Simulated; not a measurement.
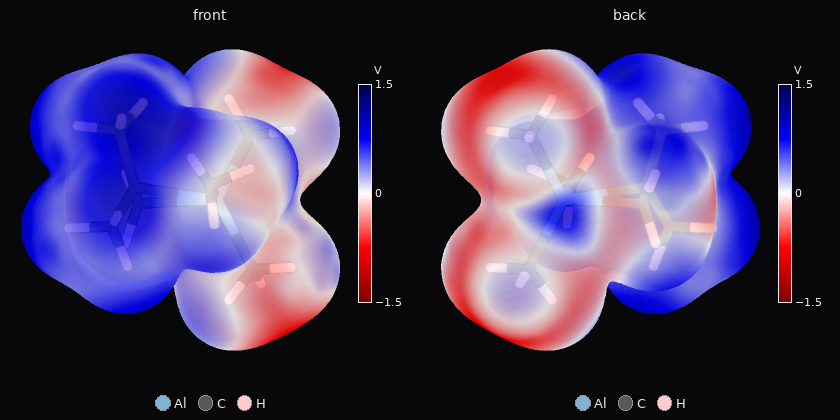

C7H17Al. The molecular electrostatic potential painted on the density surface at 0.002 e/bohr³, seen from the front and from behind; the colour scale runs from red (negative) to blue (positive).

A transition-state structure; geometry: PBE0-D4/def2-TZVP.

All numbers below come from an electronic-structure code, RKS PBE0-D4/def2-TZVPP.

```xyz
25

Al   -0.5233   -0.7786   -0.7377
C     0.9639   -0.8505    0.8138
C     0.4267   -1.0785   -2.4342
C    -1.8417   -2.0459   -0.0176
C    -0.9860    1.1547   -0.4173
C     0.1315    1.1170    0.4941
C     1.3847    1.7933    0.0134
C    -0.1737    1.2909    1.9520
H     1.3021   -1.6916    0.1863
H     0.4458   -1.2549    1.6829
H     1.8766   -0.3550    1.1267
H     0.8386   -2.0929   -2.4862
H     1.2619   -0.3864   -2.5853
H    -0.2428   -0.9618   -3.2927
H    -2.2455   -1.7240    0.9477
H    -1.4016   -3.0388    0.1281
H    -2.6911   -2.1664   -0.6982
H    -1.9663    1.2672    0.0377
H    -0.8359    1.7386   -1.3216
H     1.6537    1.4691   -0.9929
H     1.1799    2.8688   -0.0301
H     2.2355    1.6348    0.6769
H    -1.0377    0.6977    2.2545
H    -0.4272    2.3464    2.1038
H     0.6719    1.0467    2.5960
```

Question: Where is the surface potential most negative and most positive?

Answer: The most negative region (about −0.8 V, or −18 kcal/mol for a unit charge) lies over C3 and C4, the most positive (about +1.1 V, or +25 kcal/mol for a unit charge) over H11, H21, H22 and H24.

The PBE0-D4/def2-TZVPP run behind this (25 atoms in its input) took 7.5 s of wall time on one NVIDIA H100 GPU, with 5 threads of AMD EPYC 7R13. Launch command: `dft run in.yaml --threads 5 --pin off --events-out ev --progress --plain --max-ram 66560MiB --backend cuda --devices 0, --max-vram 37GiB`. The host and GPU were shared with other jobs. The program was a development build.
